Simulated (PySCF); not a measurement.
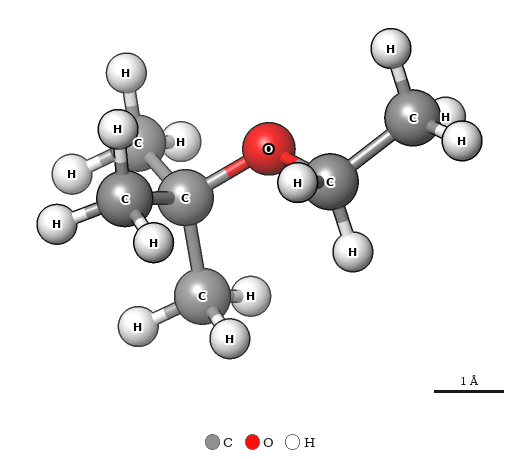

The structure as given in the input (ball-and-stick view, seen at a tilt). Bond lengths as drawn: C–C 1.52 to 1.54 Å, C–H 1.09 to 1.10 Å and C–O 1.41 to 1.43 Å.

**Run report: C6H14O, NMR shielding calculation**

C6H14O (tert-butyl ethyl ether), SMILES CCOC(C)(C)C, computed with GIAO HF/3-21G NMR shielding, non-relativistic, IEF-PCM benzene (PySCF 2.14.0).

The geometry comes from this level: GFN2-xTB. It belongs to a series of runs on one base structure; here: solvent benzene; HF/3-21G. Figures and captions count atoms from 1; the log counts them from 0 in places.

**Input**
```
{"job": {"kind": "nmr", "xc": "HF", "basis": "3-21G", "solvent": "benzene", "pop": false}, "charge": 0, "multiplicity": 1}
C      2.903521    -0.186505     0.241393
C      1.491517    -0.530252    -0.211217
O      0.605388     0.338854     0.458273
C     -0.791116     0.212999     0.198706
C     -1.423692     1.295406     1.079580
C     -1.129034     0.486995    -1.273700
C     -1.329400    -1.165250     0.607316
H      2.987410    -0.311164     1.317078
H      3.621216    -0.836100    -0.252074
H      3.128752     0.847587    -0.002980
H      1.414136    -0.405784    -1.300751
H      1.271412    -1.579278     0.033499
H     -1.029818     2.268332     0.799861
H     -1.172883     1.112640     2.120497
H     -2.503731     1.299538     0.966261
H     -0.781669    -0.319127    -1.916260
H     -2.205989     0.573887    -1.389853
H     -0.664861     1.417033    -1.593890
H     -0.977529    -1.941979    -0.067776
H     -1.007112    -1.404724     1.617816
H     -2.415438    -1.156166     0.578115
```

The first line tells a small driver script what to run in PySCF; the rest is the geometry in Å.

Launched with:
```bash
OMP_NUM_THREADS=1 python <driver script> task.json out
```

**The program's output**
```
final grid: 153664 points
cycle   1  E = -308.4188275930  dE =  1.179e+00  |g| = 5.613e-01  |ddm| = 3.907e+00
cycle   2  E = -308.4931632390  dE = -7.434e-02  |g| = 2.745e-01  |ddm| = 6.691e-01
cycle   3  E = -308.5068091737  dE = -1.365e-02  |g| = 6.060e-02  |ddm| = 2.887e-01
cycle   4  E = -308.5078161674  dE = -1.007e-03  |g| = 9.325e-03  |ddm| = 8.082e-02
cycle   5  E = -308.5078456243  dE = -2.946e-05  |g| = 2.486e-03  |ddm| = 1.979e-02
cycle   6  E = -308.5078483750  dE = -2.751e-06  |g| = 5.147e-04  |ddm| = 7.234e-03
cycle   7  E = -308.5078484921  dE = -1.172e-07  |g| = 1.317e-04  |ddm| = 1.304e-03
cycle   8  E = -308.5078484990  dE = -6.827e-09  |g| = 3.380e-05  |ddm| = 2.576e-04
cycle   9  E = -308.5078484994  dE = -4.400e-10  |g| = 4.659e-06  |ddm| = 6.973e-05
converged SCF energy = -308.5078484994

GIAO shielding tensors (ppm)
atom      isotropic    diamagn.    paramagn.     s11        s22        s33       span
  0 C      197.970     245.130     -47.159    183.895    196.498    213.519     29.624
  1 C      166.628     237.147     -70.519    143.616    155.708    200.560     56.944
  2 O      327.542     390.415     -62.873    304.395    308.456    369.775     65.381
  3 C      155.966     225.779     -69.812    135.569    140.750    191.580     56.011
  4 C      184.985     245.839     -60.854    166.543    175.907    212.505     45.962
  5 C      190.405     246.681     -56.276    173.371    184.674    213.170     39.799
  6 C      190.511     246.850     -56.339    173.500    184.808    213.226     39.726
  7 H       32.120      29.568       2.552     27.247     30.573     38.539     11.292
  8 H       32.764      30.786       1.978     27.870     29.891     40.529     12.659
  9 H       32.118      29.419       2.700     27.247     30.570     38.538     11.291
 10 H       30.249      30.467      -0.218     23.857     32.011     34.879     11.022
 11 H       30.247      30.682      -0.435     23.852     32.007     34.880     11.028
 12 H       32.036      30.909       1.127     27.915     29.715     38.477     10.562
 13 H       32.038      31.158       0.880     27.913     29.706     38.493     10.580
 14 H       32.843      33.480      -0.637     28.607     30.455     39.466     10.859
 15 H       32.135      30.995       1.140     27.638     31.043     37.724     10.086
 16 H       32.804      33.521      -0.716     28.764     30.670     38.980     10.216
 17 H       32.493      30.955       1.539     28.700     29.572     39.208     10.508
 18 H       32.142      31.015       1.126     27.642     31.058     37.725     10.084
 19 H       32.503      31.204       1.299     28.699     29.582     39.229     10.530
 20 H       32.810      33.518      -0.709     28.762     30.672     38.994     10.231
```

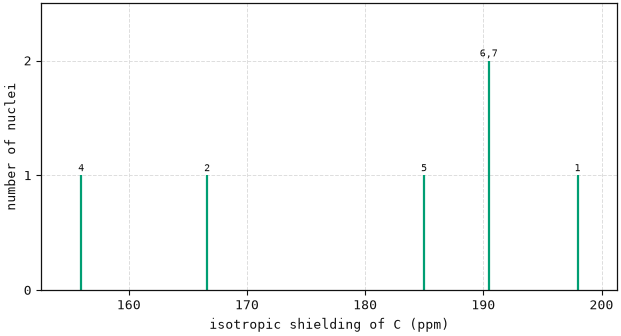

Isotropic shieldings of the carbon nuclei in this fixed geometry, labelled by atom number; shielding grows to the right, so chemical shift grows to the left. The least shielded is C4 (156.0 ppm), the most shielded C1 (198.0 ppm).

**Summary**

```csv
quantity,value
outcome,converged
total energy,−308.507848 hartree
HOMO,−10.71 eV
LUMO,6.77 eV
dipole moment,1.60 D
"isotropic shielding, C",156.0 to 198.0 ppm
"isotropic shielding, O",327.5 ppm
"isotropic shielding, H",30.2 to 32.8 ppm
hardware,"1 CPU thread, shared host"
wall time,4.1 s
peak memory,0.68 GiB
```

**Remarks**

Settings chosen away from the usual ones: solvent benzene; HF/3-21G.

Hardware: one thread of Intel Xeon Platinum 8488C. The machine was shared with other jobs.
